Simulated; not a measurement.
CH2NOSn (SMILES O=C=[N][SnH2]): the energy, rung by rung

CH2NOSn has 6 atoms, charge 0, and is taken as a doublet. As SMILES, `O=C=[N][SnH2]`. The shape was relaxed beforehand at PBE0/def2-SVP.

```xyz
6

O     1.6970   -2.1138    1.2060
C     1.0782   -1.2369    0.7351
N     0.4807   -0.3060    0.2632
Sn   -1.1165    0.5600   -0.6665
H    -0.4221    1.3049   -2.0634
H    -1.6752    1.7278    0.4794
```

Each level gives the dissociation energy of the Sn4–N3 bond into singlet SnH2 and doublet NCO (shapes relaxed at PBE0/def2-SVP, no zero-point term) (eV). The values are calculated.

```json
{"level": "USVWN5/def2-SVP (core potential)", "kind": "LDA", "program": "unnamed code", "value (eV)": "3.48", "less CCSD(T)/def2-SVP": "+0.72", "CPU time (all runs)": "2.4 s"}
{"level": "UPBE/def2-SVP (core potential)", "kind": "GGA", "program": "unnamed code", "value (eV)": "2.84", "less CCSD(T)/def2-SVP": "+0.08", "CPU time (all runs)": "4.3 s"}
{"level": "U-r2SCAN/def2-SVP (core potential)", "kind": "meta-GGA", "program": "unnamed code", "value (eV)": "2.97", "less CCSD(T)/def2-SVP": "+0.21", "CPU time (all runs)": "10 s"}
{"level": "UB3LYP/def2-SVP (core potential)", "kind": "global hybrid", "program": "unnamed code", "value (eV)": "2.64", "less CCSD(T)/def2-SVP": "-0.12", "CPU time (all runs)": "5.7 s"}
{"level": "U-wB97M-V/def2-SVP (core potential)", "kind": "range-separated hybrid", "program": "unnamed code", "value (eV)": "2.93", "less CCSD(T)/def2-SVP": "+0.17", "CPU time (all runs)": "23 s"}
{"level": "UB2PLYP/def2-SVP (core potential)", "kind": "double hybrid", "program": "unnamed code", "value (eV)": "2.85", "less CCSD(T)/def2-SVP": "+0.09", "CPU time (all runs)": "7.3 s"}
{"level": "RPA@PBE/def2-SVP (core potential)", "kind": "RPA", "program": "unnamed code", "value (eV)": "2.39", "less CCSD(T)/def2-SVP": "-0.37", "CPU time (all runs)": "9.5 s"}
{"level": "UCCSD(T)/def2-SVP (core potential)", "kind": "coupled cluster or CI", "program": "unnamed code", "value (eV)": "2.76", "less CCSD(T)/def2-SVP": "0.00", "CPU time (all runs)": "29 s"}
```

Differences are taken from UCCSD(T)/def2-SVP (core potential) for orientation; it has basis-set and higher-order errors of its own. Spin-orbit coupling, which can split open shells on such heavy atoms by tenths of an eV, is left out. The values span 2.39 to 3.48 eV. A fragment with an even electron count was run as a singlet and may have a lower triplet. Measured bond enthalpies also hold zero-point and thermal terms, a few tenths of an eV less. In the correlated wave-function rows the outer d shell of Sn is correlated, in sets not made for it. CPU times are rough (shared hosts): they show what a rung costs within a factor of a few.

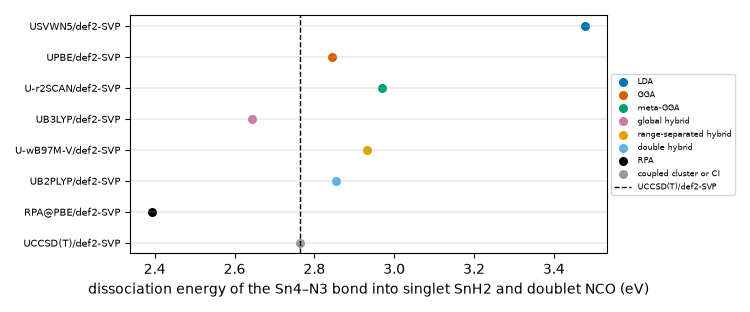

The values of the table, level by level.

Hardware used for the timed runs behind this: one thread of Arm Neoverse V1. The machines were shared, and the program was a development build.
